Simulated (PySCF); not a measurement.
## Run report: C$_{4}$H$_{3}$OS, EPR calculation

- system: C$_{4}$H$_{3}$OS, multiplicity 2
- method: UKS B3LYP, pcH-1 on C H O S, non-relativistic, mean-field spin-orbit, GIAO (PySCF 2.14.0)

It belongs to a series of runs on one base structure; here: H removed from S.

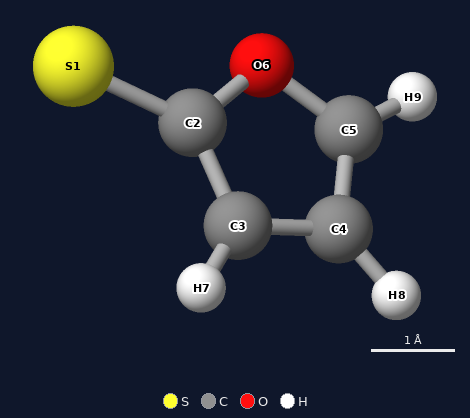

*The structure as given in the input (ball-and-stick view, seen at a tilt; atoms are numbered from 1 in the order of the input).*

Bond lengths as drawn: C–C 1.37 to 1.40 Å, C–H 1.07 Å, C–O 1.34 to 1.36 Å and C–S 1.68 Å.

Results in brief

- outcome: converged
- total energy: −627.613895 hartree
- ⟨S²⟩: 0.767
- isotropic g: 2.0249
- hardware: 1 CPU thread, shared host
- wall time: 21 s
- peak memory: 0.66 GiB

Notes

Checks after the run noted: orbitally degenerate or nearly so: second-order g, spin-orbit hyperfine and D do not apply.

Input
```
{"job": {"kind": "epr", "basis": "pcH-1"}, "charge": 0, "multiplicity": 2}
S      2.822370    -0.279462     0.296338
C      1.154091    -0.172495     0.128579
C      0.339019     0.929378    -0.126675
C     -0.972560     0.444585    -0.163294
C     -0.885839    -0.905809     0.068014
O      0.382744    -1.282988     0.243619
H      0.679673     1.934698    -0.262846
H     -1.867649     1.006031    -0.335794
H     -1.638286    -1.667944     0.126879
```

The first line tells a small driver script what to run in PySCF; the rest is the geometry in Å.

Launched with:
```bash
OMP_NUM_THREADS=1 python <driver script> task.json out
```

What the program printed
```
UKS, coarse grid
  cycle   1  E = -627.54158143  |g| = 3.88e-01
  cycle   2  E = -627.44540053  |g| = 6.19e-01
  cycle   3  E = -627.61015673  |g| = 7.89e-02
  cycle   4  E = -627.61242953  |g| = 4.75e-02
  cycle   5  E = -627.61369305  |g| = 1.29e-02
  cycle   6  E = -627.61383083  |g| = 6.98e-03
  cycle   7  E = -627.61386950  |g| = 3.53e-03
  cycle   8  E = -627.61387950  |g| = 1.94e-03
  cycle   9  E = -627.61388082  |g| = 2.67e-04
UKS, final grid
  cycle   1  E = -627.61389493  |g| = 3.42e-04
  cycle   2  E = -627.61389484  |g| = 6.30e-04
  cycle   3  E = -627.61389500  |g| = 5.73e-05
  cycle   4  E = -627.61389501  |g| = 5.37e-05
  cycle   5  E = -627.61389501  |g| = 1.56e-05
E = -627.61389501 Eh   <S^2> = 0.7665 (exact 0.7500)
g shifts (ppm)      1          2          3
  rmc          -200       -200       -200
  gc             -9         42         44
  oz_so           4       7100      61123
  total        -204       6942      60968
hyperfine (MHz)  atom isotope    a_iso     a_fc   dipolar eigenvalues
    0   33S      12.93      12.93    -57.64    -57.03    114.67
    1   13C     -21.13     -21.13     -3.19      0.27      2.91
    2   13C      21.42      21.42    -22.36    -21.97     44.32
    3   13C     -18.86     -18.86     -8.86      4.32      4.54
    4   13C      26.51      26.51    -26.20    -24.69     50.89
    5   17O       2.81       2.81     -1.94      0.53      1.41
    6    1H     -19.11     -19.11     -9.61     -1.71     11.32
    7    1H       2.86       2.86     -2.40      0.20      2.20
    8    1H     -22.27     -22.27    -12.40     -0.85     13.25
```

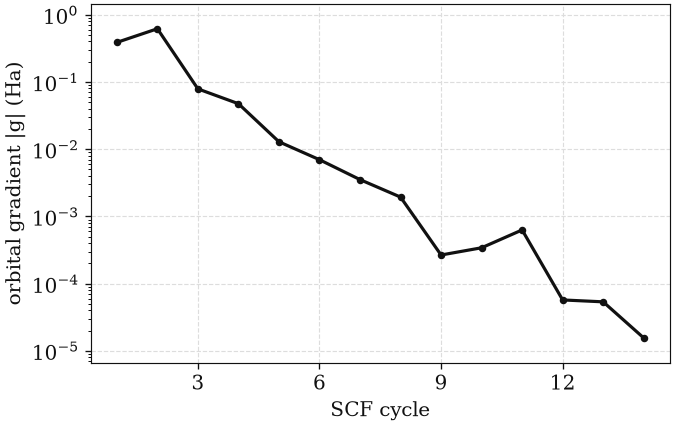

*Convergence of the self-consistent field: orbital gradient |g| against the SCF cycle.*

All cycles printed in the log are drawn one after another.

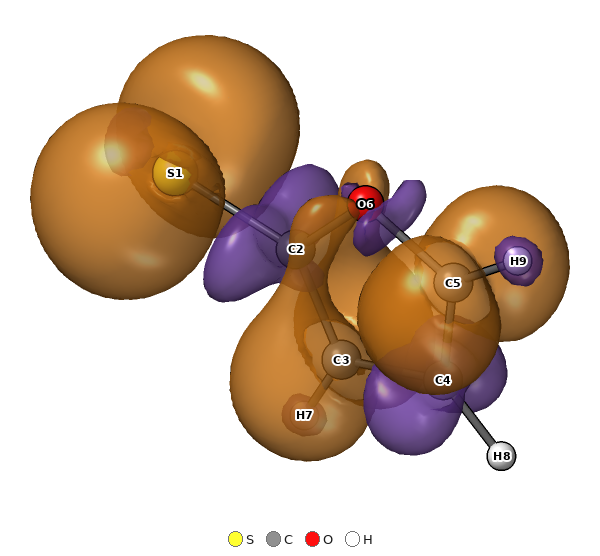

*Isosurfaces of the spin density (α minus β) at +0.01 (orange) and −0.01 e/Å³ (purple), seen at a tilt.*

The unpaired spin (1 electron) lies mostly on S1 (about 0.6), C5 (about 0.2) and C3 (about 0.2), in electrons by Hirshfeld's partition.

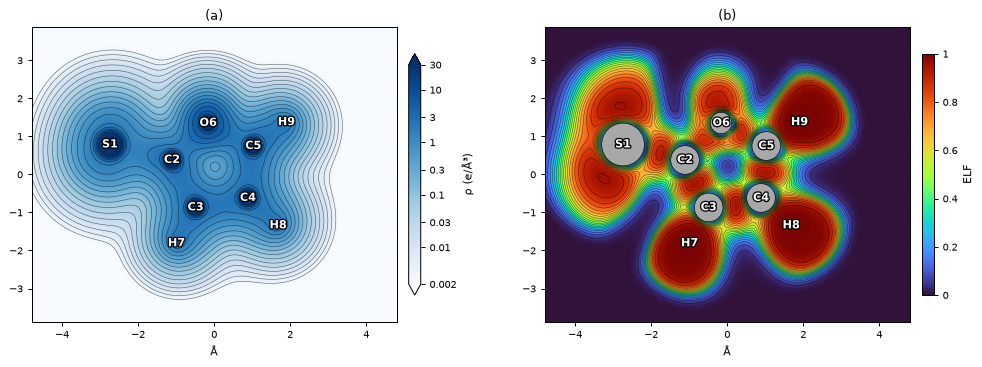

*(a) electron density; (b) electron localisation function on the molecular plane. Grey discs, where drawn, cover atomic cores.*

Atoms in the plane: S, C, O and H. C–C (1.37 Å): ρ at the midpoint is about 2.2 e/Å³; the ELF peaks at about 0.95 between the atoms (a shared electron pair). C–S (1.68 Å): ρ at the midpoint is about 1.5 e/Å³; the ELF peaks at about 0.95 between the atoms (a shared electron pair).

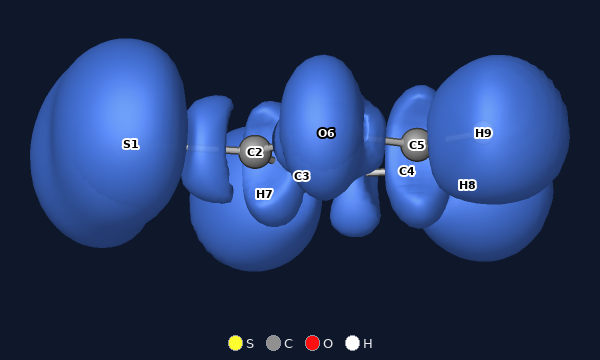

*Isosurface of the electron localisation function at 0.75 (blue), seen from the side. Core shells and regions of very low density are left out.*


Hardware: one thread of Arm Neoverse V2. The machine was shared with other jobs.
